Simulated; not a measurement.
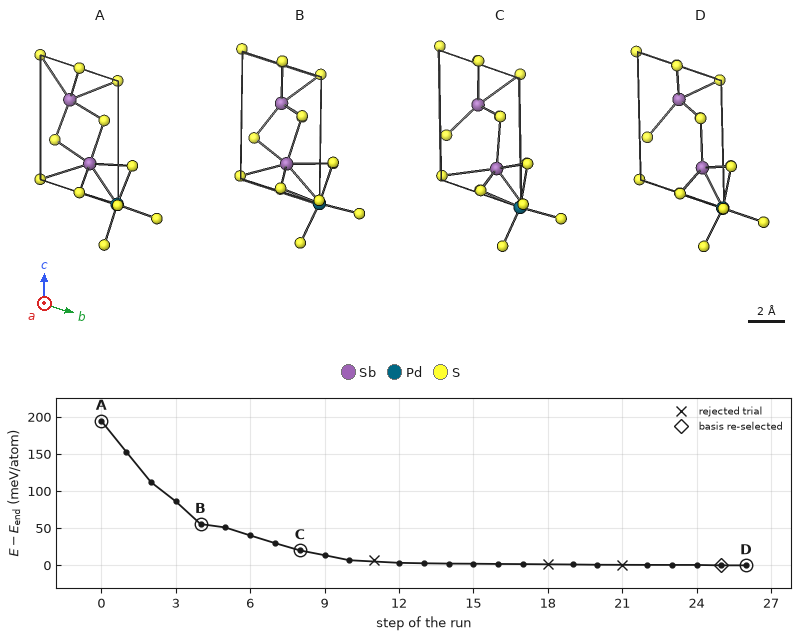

Frames of a relaxation of crystalline Sb2PdS4 (built on the K2MgH4-139 type type), marked on the history of the run. Style: ball-and-stick. Shown: the cell of the calculation, reduced to other axes, along the a axis. Lengths and directions refer to the drawn axes.

Case: shaken.

The calculation used DFT, PBEsol, plane waves, PAW. (plane-wave cutoff 420 eV; k-point mesh 6 × 6 × 6; occupations fermi dirac; smearing width 0.05 eV; no spin polarisation; cell and atoms relaxed; force threshold 0.01 eV/Å; at most 120 steps)

Q: What happens along the run?

A: The run was cut off at its time limit before the relaxation converged, so the last structure is only a point on the way. A Sb atom moves most relative to the cell: 0.69 Å along [−2 3 0]. By element the largest moves are Sb 0.69 Å, S 0.45 Å, Pd 0.09 Å. Cell: a 4.611 → 4.706 Å (+2.1 %), b 4.631 → 4.997 Å (+7.9 %), c 7.393 → 7.612 Å (+3.0 %), α 107.4° → 109.2°, β 107.6° → 108.2°, γ 90.7° → 90.0°. Volume +11.9 %. Some distances before and after: S–Sb 3.355 → 2.501 Å, S–Sb 3.293 → 4.029 Å, S–Sb 2.945 → 3.653 Å, S–Sb 3.196 → 2.501 Å. Among the angles between lasting bonds that change: Sb–S–Sb 177.2° → 148.6°, Sb–S–Pd 178.8° → 150.8°, Sb–S–Pd 177.3° → 150.8°. The space group (tolerance 0.01 Å) goes from P1 (No. 1) to C2 (No. 5). The energy falls by 195 meV per atom in 22 accepted moves (26 points after the start). Largest force component: 2.1 eV/Å at the start, 0.008 eV/Å at the end. The pressure goes from 2.56 to −0.02 GPa. The line search rejected the trial steps at points 11, 18, 21 of the run. At 1 point the geometry stayed and the basis and grid were re-selected for the new cell (energy shift of 0.6 meV per atom at most each time). The run took 15 min on 4 threads of AMD EPYC (Zen 3), on a shared host, peak memory 0.91 GiB. From step 0 to 4: a Sb atom moves most (0.67 Å), volume +5.7 %, energy −139 meV per atom. From step 4 to 8: a Sb atom moves most (0.60 Å), volume +3.1 %, energy −35.5 meV per atom. From step 8 to 26: a Sb atom moves most (0.43 Å), volume +2.6 %, energy −20.2 meV per atom.

```
step  E − E(0), meV/atom  largest force component, eV/Å  pressure, GPa  volume, Å³/atom                      note
   0                0.00                         2.1438           2.56           20.379                          
   1              -41.47                         0.7909           0.21           20.822                          
   2              -82.52                         0.7261           0.00           21.157                          
   3             -108.45                         0.7213           1.10           21.402                          
   4             -139.07                         0.4203           1.29           21.541                          
   5             -143.68                         0.3018           0.67           21.811                          
   6             -154.42                         0.2603           0.21           21.869                          
   7             -164.76                         0.3270           0.49           21.983                          
   8             -174.54                         0.3798           0.11           22.218                          
   9             -181.05                         0.3445          -1.26           22.241                          
  10             -187.85                         0.3253          -0.61           22.213                          
  11             -187.69                         0.2916           0.96           22.122                  rejected
  12             -191.36                         0.0810           0.07           22.248                          
  13             -191.97                         0.0548          -0.35           22.551                          
  14             -192.40                         0.0372           0.02           22.430                          
  15             -192.57                         0.0758           0.03           22.475                          
  16             -192.89                         0.0343          -0.01           22.476                          
  17             -193.08                         0.0510          -0.12           22.536                          
  18             -193.02                         0.1579           0.56           22.800                  rejected
  19             -193.59                         0.0515          -0.19           22.660                          
  20             -193.96                         0.0696           0.19           22.793                          
  21             -193.81                         0.0471           0.26           22.629                  rejected
  22             -194.15                         0.0111           0.00           22.753                          
  23             -194.20                         0.0103          -0.02           22.785                          
  24             -194.21                         0.0084           0.00           22.775                          
  25             -194.76                         0.0087           0.02           22.775  same geometry, new basis
  26             -194.76                         0.0080          -0.02           22.804
```
